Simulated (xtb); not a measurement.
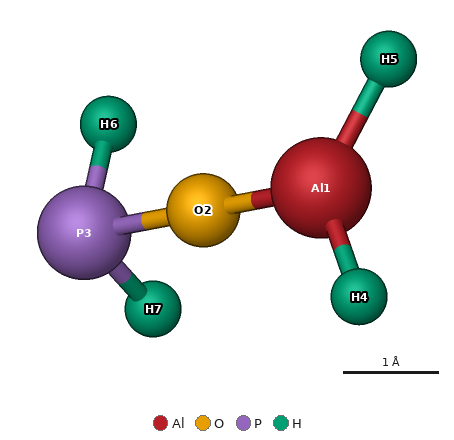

Fig. 1: The input geometry (ball-and-stick view, seen at a tilt; atoms are numbered from 1 in the order of the input). Sticks mark near contacts.

# Energy and gradient calculation of AlPH4O

The run: energy and gradient calculation of AlPH4O, SMILES [AlH2][O]P. Method and program: GFN-FF (xtb 6.7.1).

The geometry was optimised with GFN2-xTB.

**The input (struc.xyz)**
```
7

Al    -1.22636     0.32516    -0.84127
O      0.26887    -0.01359    -0.19257
P      1.77520    -0.34734     0.43992
H     -1.77241    -0.56920    -1.95421
H     -2.00584     1.50702    -0.25854
H      1.64988     0.49112     1.56037
H      1.37176    -1.46116     1.20050
```

Hardware: 1 thread of AMD EPYC (Zen 5), 16 GiB of memory available, shared host.

Run as:
```bash
xtb struc.xyz --gfnff -c 0 --grad | tee xtb.out
```

**Output**
```
* xtb version 6.7.1
   ID    Z sym.   atoms
    1   13 Al     1
    2    8 O      2
    3   15 P      3
    4    1 H      4-7

           -------------------------------------------------
          |                Calculation Setup                |
           -------------------------------------------------

          program call               : xtb struc.xyz --gfnff -c 0 --grad
          coordinate file            : struc.xyz
          omp threads                :                     1

          ==================== Thresholds ====================
          CN  :   150.00000
          rep :   500.00000
          disp:  2500.00000
          HB1 :   250.00000
          HB2 :   450.00000

          Pauling EN used:
          Z : 1  EN :  2.20
          Z : 8  EN :  3.44
          Z :13  EN :  1.61
          Z :15  EN :  2.19
          electric field strengths (au): 0.000

           -------------------------------------------------
          |           Force Field Initialization            |
           -------------------------------------------------

          distances ...
          ----------------------------------------
          generating topology and atomic info file ...
          pair mat ...
          computing topology distances matrix with Floyd-Warshall algo ...
          making topology EEQ charges ...
          #fragments for EEQ constrain: 1
          ----------------------------------------
          generating topology and atomic info file ...
          pair mat ...
          computing topology distances matrix with Floyd-Warshall algo ...
          making topology EEQ charges ...
          #fragments for EEQ constrain: 1
          rings ...
          # BATM   16
          # H in HB   4

  atom   neighbors  erfCN metchar sp-hybrid imet pi  qest     coordinates
    1  Al      3    2.85   0.13         2    1    0   0.176   -2.317485    0.614463   -1.589770
    2  O       2    1.92   0.00         2    0    0  -0.364    0.508091   -0.025681   -0.363905
    3  P       3    2.87   0.01         3    0    0   0.141    3.354642   -0.656377    0.831328
    4  H       1    0.97   0.01         0    0    0   0.008   -3.349369   -1.075632   -3.692922
    5  H       1    0.97   0.01         0    0    0   0.008   -3.790488    2.847855   -0.488570
    6  H       1    0.98   0.00         0    0    0   0.015    3.117821    0.928082    2.948672
    7  H       1    0.98   0.00         0    0    0   0.015    2.592251   -2.761192    2.268616

          #atoms :   7
          #bonds :   6
          #angl  :   7
          #tors  :   0
          #nmol  :   1
          #optfrag :   1
           -------------------------------------------------
          |                   G F N - F F                   |
          |          A general generic force-field          |
          |                  Version 1.0.3                  |
           -------------------------------------------------
          Number of HB bonds (bound hydrogen)     24
          Number of HB bonds (unbound hydrogen)   0
          Number of XB bonds                      0

 E+G (total)                   0 d,  0 h,  0 min,  0.000 sec
 distance/D3 list               ...        0 min,  0.000 sec (  1.242%)
 non bonded repulsion           ...        0 min,  0.000 sec ( 16.415%)
 dCN                            ...        0 min,  0.000 sec (  3.267%)
 EEQ energy and q               ...        0 min,  0.000 sec ( 14.533%)
 D3                             ...        0 min,  0.000 sec ( 11.765%)
 EEQ gradient                   ...        0 min,  0.000 sec (  6.819%)
 bonds                          ...        0 min,  0.000 sec (  9.098%)
 bend and torsion               ...        0 min,  0.000 sec (  6.096%)
 bonded ATM                     ...        0 min,  0.000 sec (  6.065%)
 HB/XB (incl list setup)        ...        0 min,  0.000 sec ( 13.515%)

         :::::::::::::::::::::::::::::::::::::::::::::::::::::
         ::                     SUMMARY                     ::
         :::::::::::::::::::::::::::::::::::::::::::::::::::::
         :: total energy              -0.559249260709 Eh    ::
         :: gradient norm              0.065552315905 Eh/a0 ::
         ::.................................................::
         :: bond energy               -0.529732793191 Eh    ::
         :: angle energy               0.004965973213 Eh    ::
         :: torsion energy             0.000000000000 Eh    ::
         :: repulsion energy           0.025287642876 Eh    ::
         :: electrostat energy        -0.057492740561 Eh    ::
         :: dispersion energy         -0.002305117923 Eh    ::
         :: HB energy                  0.000000000000 Eh    ::
         :: XB energy                  0.000000000000 Eh    ::
         :: bonded atm energy          0.000027774876 Eh    ::
         :: external energy            0.000000000000 Eh    ::
         :: add. restraining           0.000000000000 Eh    ::
         :: total charge               0.000000000000 e     ::
         :::::::::::::::::::::::::::::::::::::::::::::::::::::

           -------------------------------------------------
          |                Property Printout                |
           -------------------------------------------------

molecular dipole:
                 x           y           z       tot (Debye)
 q only:       -0.062       0.005       0.031       0.177

           -------------------------------------------------
          | TOTAL ENERGY               -0.559249260709 Eh   |
          | GRADIENT NORM               0.065552315905 Eh/α |
           -------------------------------------------------
########################################################################
[WARNING] Runtime exception occurred
-1- gfnff_setup: Could not read topology file.
########################################################################

------------------------------------------------------------------------
------------------------------------------------------------------------
 total:
 *  cpu-time:     0 d,  0 h,  0 min,  0.002 sec
 * ratio c/w:     0.999 speedup
 SCF:
 *  cpu-time:     0 d,  0 h,  0 min,  0.000 sec
 * ratio c/w:     0.999 speedup
```

**Standard error**
```
normal termination of xtb
```

**Summary**

| quantity | value |
| --- | --- |
| outcome | converged |
| total energy | −0.559249 hartree |
| dispersion energy | −0.002305 hartree |
| largest force | 2.924 eV/Å |
| dipole moment | 0.18 D |
| peak memory | 0.071 GiB |
